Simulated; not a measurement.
## WH6ClO: geometry relaxation (part 1 of 2)

The run: geometry relaxation of WH6ClO, multiplicity 2. Method and program: UKS PBE0/def2-SVP.

The input holds or restrains some coordinates. It belongs to a series of runs on one base structure; here: pulled along the bonds that form and break, towards end A. Figures and captions count atoms from 1; the log counts them from 0 in places.

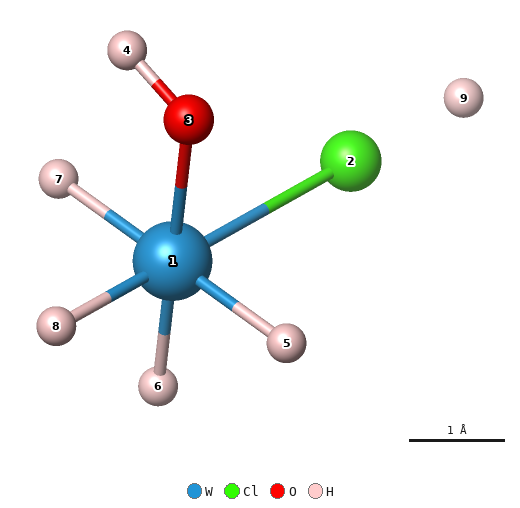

Figure 1. The structure as given in the input (ball-and-stick view, seen at a tilt; atoms are numbered from 1 in the order of the input). Sticks mark near contacts. Bond lengths as drawn: Cl–W 2.64 Å, H–O 1.01 Å, H–W 1.72 Å and O–W 1.94 Å.

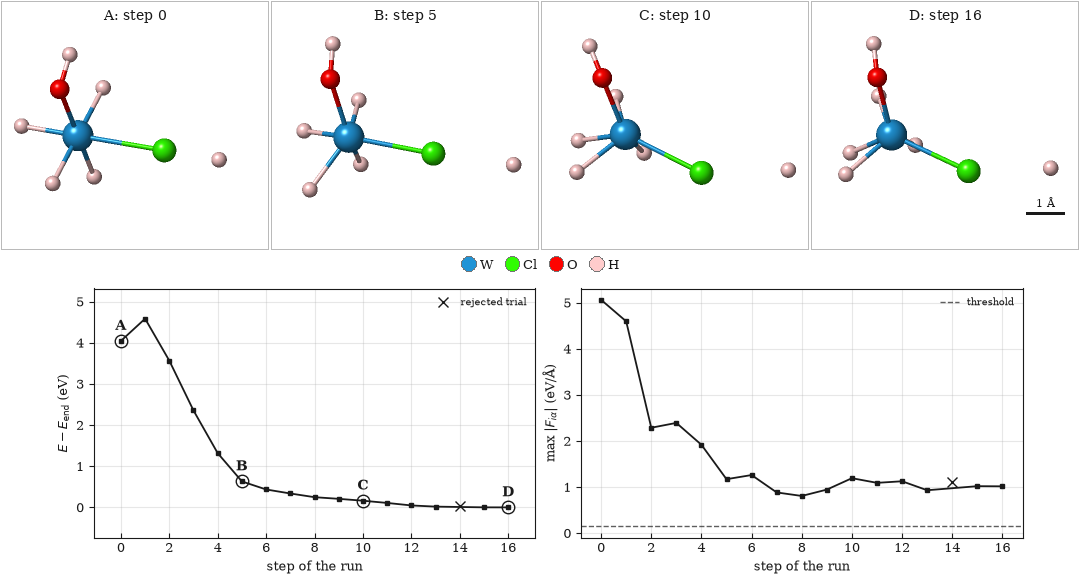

Figure 2. Frames of the restrained relaxation (ball-and-stick view, seen at a tilt) above the curves, on which the letters mark them (the first geometry is step 0 here and step 1 in the log).

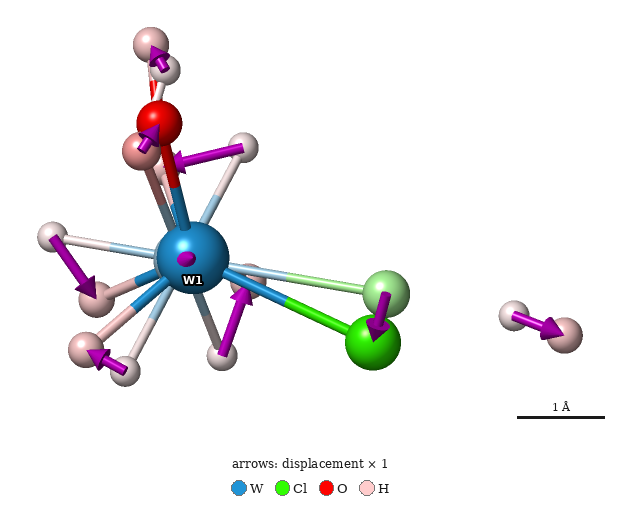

Figure 3. Start (faint) and end (solid) with the displacements as pink arrows, at true length (ball-and-stick view, seen at a tilt). The two geometries are laid on each other by the best rigid fit. H7 moves most after the best rigid fit: 0.96 Å. By element the largest moves are H 0.96 Å, Cl 0.65 Å, O 0.39 Å, W 0.36 Å. Among the contacts that change: W1–Cl2 2.640 → 2.359 Å, W1–O3 1.940 → 1.865 Å, W1–H7 1.720 → 1.660 Å, W1–H6 1.720 → 1.671 Å. Among the angles that change: H5–W1–H7 180.0° → 116.1°, Cl2–W1–H8 180.0° → 128.7°, O3–W1–H6 180.0° → 133.3°. Over 16 geometry steps the energy falls by 4.045 eV. The largest force component goes from 5.1 to 1 eV/Å. The line search rejected the trial step at point 14 (counted from 0) and went back. (Atoms are counted from 1 in the order of the input.)

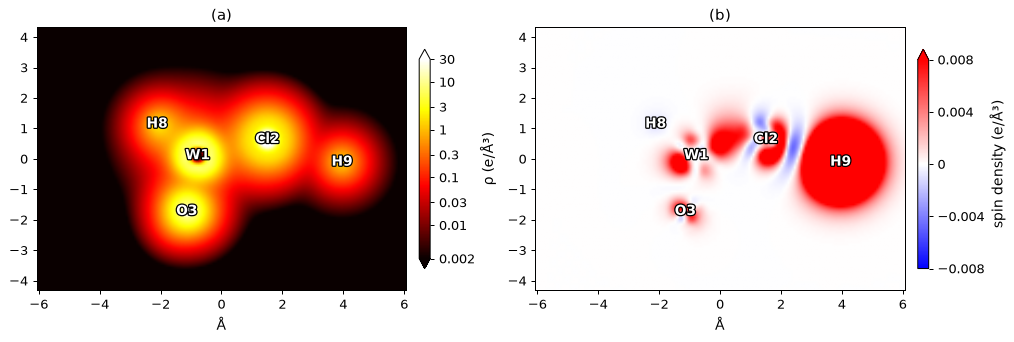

Figure 4. (a) total electron density; (b) spin density on the plane of atoms Cl2, W1 and H8. Atoms in the plane: W, Cl, O and H. W–Cl (2.36 Å): ρ at the midpoint is about 0.59 e/Å³. The unpaired spin (1 electron) lies mostly on H9 (about 0.9), in electrons by Hirshfeld's partition.

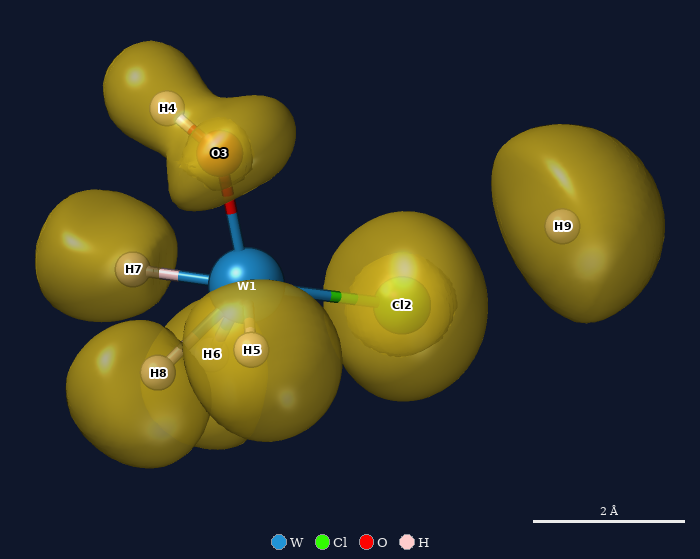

Figure 5. Isosurface of the ELF at 0.75 (yellow), seen at a tilt. Only the valence region is drawn (cores and ρ < 0.01 e/Å³ removed). Values along some short contacts: W–O (1.87 Å): the ELF peaks at about 0.85 in the valence shell of O, 0.6 Å from its nucleus, and drops to about 0.30 between the two atoms.

These pictures come from the run below.

Input:
```yaml
crystal:
  periodic: [false, false, false]
  atoms:
    - { symbol: W, position_ang: [0.0, 0.0, 0.0] }
    - { symbol: Cl, position_ang: [0.0, 0.0, 2.64] }
    - { symbol: O, position_ang: [1.94, 0.0, 0.0] }
    - { symbol: H, position_ang: [2.2771, -0.9519, -0.0197] }
    - { symbol: H, position_ang: [0.0, 1.72, 0.0] }
    - { symbol: H, position_ang: [-1.72, 0.0, 0.0] }
    - { symbol: H, position_ang: [0.0, -1.72, 0.0] }
    - { symbol: H, position_ang: [0.0, 0.0, -1.72] }
    - { symbol: H, position_ang: [0.0, 0.0, 4.31] }
magnetization:
  spin_polarized: true
  initial_magnetization: 1
basis:
  gaussian: { orbitals: def2-SVP }
hamiltonian:
  xc: pbe0
relax:
  f_tol: 0.15
  max_steps: 25
  restrain:
    - { distance: [1, 8], at: 2.57, k: 30.0 }
    - { distance: [0, 1], at: 2.39, k: 30.0 }
output:
  orbitals: {}
```

Run as:
```bash
dft run input.yaml --threads 4 --pin off --max-ram 5120MiB --backend cpu --events-out ev --progress --plain --runs-dir out
```

Log:
```
The last accepted step is kept in [file] (removed where the run ends without a failure and the disk answers)
Engine: dft, aarch64-unknown-linux-gnu
Functional definition: PBE0
  parameter a = 0.25
  parameter kappa = 0.804
  parameter beta = 0.06672455060314922
  exchange = (1 - a)*pbe_x(kappa = kappa, mu = beta*pi^2/3) + a*exact_x
  correlation = pbe_c(beta = beta)
995 factors; integrals over basis functions are off by at most 5.1e-4 eV
mean field evaluation 1: about -16469.3984 eV, gradient 3.4e1 eV
mean field evaluation 2: about -16373.5206 eV, gradient 1.3e2 eV
mean field evaluation 4: about -16474.4016 eV, gradient 6.3e0 eV
mean field evaluation 8: about -16474.6451 eV, gradient 7.2e-1 eV
mean field evaluation 16: about -16474.6552 eV, gradient 4.3e-2 eV
mean field evaluation 32: about -16474.6556 eV, gradient 5.9e-5 eV
mean field -16474.65563506 eV, -605.4324276656 hartree, gradient 1.1e-5 eV, S^2 0.819456; 6 other end points of the search recorded, 0 dependent functions left out
the calculation of the forces begins
reference -16474.65568526 eV, -605.4324295107 hartree; 23, 22 occupied and 71, 72 virtual orbitals, 995 factors
relax step   1: F+E_penalty+E_count = -16474.65563506 eV  Δ(F+E_penalty+E_count) = +0.000e0 eV  max|allowed force component| = 5.063e0 eV/Å  E_restraint = 13.08750000 eV  max|allowed force component, restraints' pulls added| = 2.944e1 eV/Å  Δτ_max = 0.0000 Å  (106 SCF iters, accepted)
  distance Cl 1 - H 8 = 1.6700 Å
  distance W 0 - Cl 1 = 2.6400 Å
these checks for a lower state are left out or cut short: starts, cluster_reference, orbital_swaps, neighbouring_geometries, increment
995 factors; integrals over basis functions are off by at most 6.8e-4 eV
mean field evaluation 64: about -16474.1148 eV, gradient 4.6e-3 eV
mean field -16474.11481693 eV, -605.4125529659 hartree, gradient 8.3e-6 eV, S^2 0.992143; 0 other end points of the search recorded, 0 dependent functions left out
[... from here on the field's lines of each further geometry are left out, up to the last ...]
relax step   2: F+E_penalty+E_count = -16474.11481693 eV  Δ(F+E_penalty+E_count) = +5.408e-1 eV  max|allowed force component| = 4.596e0 eV/Å  E_restraint = 4.13919823 eV  max|allowed force component, restraints' pulls added| = 1.931e1 eV/Å  Δτ_max = 0.1941 Å  (122 SCF iters, accepted)
relax step   3: F+E_penalty+E_count = -16475.13417960 eV  Δ(F+E_penalty+E_count) = -1.019e0 eV  max|allowed force component| = 2.288e0 eV/Å  E_restraint = 0.80332116 eV  max|allowed force component, restraints' pulls added| = 5.222e0 eV/Å  Δτ_max = 0.1948 Å  (88 SCF iters, accepted)
relax step   4: F+E_penalty+E_count = -16476.34576844 eV  Δ(F+E_penalty+E_count) = -1.212e0 eV  max|allowed force component| = 2.393e0 eV/Å  E_restraint = 0.14689224 eV  max|allowed force component, restraints' pulls added| = 1.605e0 eV/Å  Δτ_max = 0.1945 Å  (52 SCF iters, accepted)
relax step   5: F+E_penalty+E_count = -16477.38317982 eV  Δ(F+E_penalty+E_count) = -1.037e0 eV  max|allowed force component| = 1.918e0 eV/Å  E_restraint = 0.04070323 eV  max|allowed force component, restraints' pulls added| = 1.531e0 eV/Å  Δτ_max = 0.1950 Å  (48 SCF iters, accepted)
relax step   6: F+E_penalty+E_count = -16478.06976109 eV  Δ(F+E_penalty+E_count) = -6.866e-1 eV  max|allowed force component| = 1.171e0 eV/Å  E_restraint = 0.02736751 eV  max|allowed force component, restraints' pulls added| = 7.986e-1 eV/Å  Δτ_max = 0.1950 Å  (44 SCF iters, accepted)
relax step   7: F+E_penalty+E_count = -16478.26533370 eV  Δ(F+E_penalty+E_count) = -1.956e-1 eV  max|allowed force component| = 1.261e0 eV/Å  E_restraint = 0.01749116 eV  max|allowed force component, restraints' pulls added| = 1.261e0 eV/Å  Δτ_max = 0.1974 Å  (38 SCF iters, accepted)
relax step   8: F+E_penalty+E_count = -16478.36314101 eV  Δ(F+E_penalty+E_count) = -9.781e-2 eV  max|allowed force component| = 8.840e-1 eV/Å  E_restraint = 0.01415689 eV  max|allowed force component, restraints' pulls added| = 4.024e-1 eV/Å  Δτ_max = 0.1997 Å  (42 SCF iters, accepted)
relax step   9: F+E_penalty+E_count = -16478.45289443 eV  Δ(F+E_penalty+E_count) = -8.975e-2 eV  max|allowed force component| = 8.075e-1 eV/Å  E_restraint = 0.01393254 eV  max|allowed force component, restraints' pulls added| = 4.248e-1 eV/Å  Δτ_max = 0.2000 Å  (37 SCF iters, accepted)
relax step  10: F+E_penalty+E_count = -16478.49298435 eV  Δ(F+E_penalty+E_count) = -4.009e-2 eV  max|allowed force component| = 9.456e-1 eV/Å  E_restraint = 0.00882190 eV  max|allowed force component, restraints' pulls added| = 3.328e-1 eV/Å  Δτ_max = 0.1236 Å  (35 SCF iters, accepted)
relax step  11: F+E_penalty+E_count = -16478.53858955 eV  Δ(F+E_penalty+E_count) = -4.561e-2 eV  max|allowed force component| = 1.193e0 eV/Å  E_restraint = 0.00641838 eV  max|allowed force component, restraints' pulls added| = 4.816e-1 eV/Å  Δτ_max = 0.1938 Å  (37 SCF iters, accepted)
relax step  12: F+E_penalty+E_count = -16478.59293507 eV  Δ(F+E_penalty+E_count) = -5.435e-2 eV  max|allowed force component| = 1.092e0 eV/Å  E_restraint = 0.00763510 eV  max|allowed force component, restraints' pulls added| = 6.080e-1 eV/Å  Δτ_max = 0.1523 Å  (37 SCF iters, accepted)
relax step  13: F+E_penalty+E_count = -16478.65352594 eV  Δ(F+E_penalty+E_count) = -6.059e-2 eV  max|allowed force component| = 1.126e0 eV/Å  E_restraint = 0.00686080 eV  max|allowed force component, restraints' pulls added| = 4.699e-1 eV/Å  Δτ_max = 0.2000 Å  (37 SCF iters, accepted)
relax step  14: F+E_penalty+E_count = -16478.68229435 eV  Δ(F+E_penalty+E_count) = -2.877e-2 eV  max|allowed force component| = 9.316e-1 eV/Å  E_restraint = 0.02133211 eV  max|allowed force component, restraints' pulls added| = 3.962e-1 eV/Å  Δτ_max = 0.1245 Å  (36 SCF iters, accepted)
relax step  15: F+E_penalty+E_count = -16478.67301854 eV  Δ(F+E_penalty+E_count) = +9.276e-3 eV  max|allowed force component| = 1.112e0 eV/Å  E_restraint = 0.01576691 eV  max|allowed force component, restraints' pulls added| = 6.749e-1 eV/Å  Δτ_max = 0.1770 Å  (35 SCF iters, rejected (line search))
relax step  16: F+E_penalty+E_count = -16478.69989590 eV  Δ(F+E_penalty+E_count) = -1.760e-2 eV  max|allowed force component| = 1.020e0 eV/Å  E_restraint = 0.01631283 eV  max|allowed force component, restraints' pulls added| = 2.128e-1 eV/Å  Δτ_max = 0.0843 Å  (36 SCF iters, accepted)
the calculation of the forces begins
reference -16478.70097809 eV, -605.5810912802 hartree; 23, 22 occupied and 71, 72 virtual orbitals, 995 factors
```

The PBE0/def2-SVP relaxation behind this (9 atoms in its input) took 38 s of wall time on 4 threads of Arm Neoverse V2, with a peak memory of 0.27 GiB. The host was shared, so the time is rough. The program was a development build.
